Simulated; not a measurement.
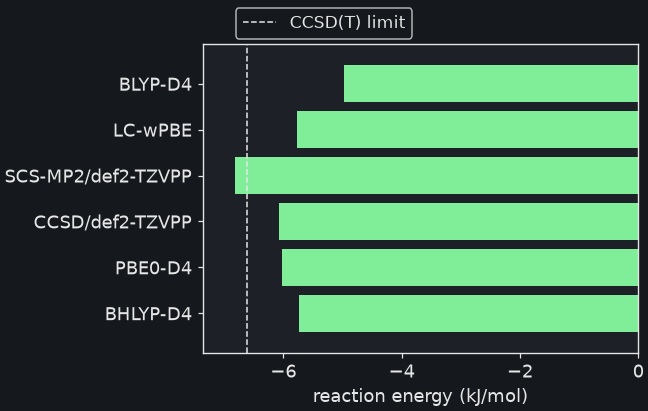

Electronic reaction energy of AlN₂H₄Br ([NH2][Al]([NH2])[Br]) + C₂H₇NOSi (CN(C)[Si]O) [singlet] → AlNH₃OBr ([NH2][Al]([OH])[Br]) + C₂H₈N₂Si (CN(C)[Si]N) [singlet] (SMILES in brackets) at several levels (functionals in def2-TZVPP unless a basis is named), isolated molecules at PBE0-D4 triple-zeta geometries, minima by their frequencies, no zero-point or thermal terms. The line is frozen-core CCSD(T) at the basis limit (MP2 extrapolated from triple and quadruple zeta, plus CCSD(T) less MP2 in a smaller set). No dispersion term is added to LC-wPBE. The distance of SCS-MP2/def2-TZVPP and CCSD/def2-TZVPP to the limit includes basis error.

**Which level comes closest to the line (CCSD(T) limit), and which misses most?**

Closest SCS-MP2/def2-TZVPP (−6.8 kJ/mol), against −6.6 kJ/mol; farthest BLYP-D4 (−5.0 kJ/mol).

**Give the values.**

```csv
level,kJ/mol,less CCSD(T) limit
BLYP-D4,−5.0,1.6
LC-wPBE,−5.8,0.8
SCS-MP2/def2-TZVPP,−6.8,−0.2
CCSD/def2-TZVPP,−6.1,0.5
PBE0-D4,−6.0,0.6
BHLYP-D4,−5.7,0.9
CCSD(T) limit,−6.6,0.0
```

Caveats: no scalar relativity up to krypton; outer-core shells are correlated without core-valence functions, which makes the correlated values less sure; one conformer of each flexible molecule.
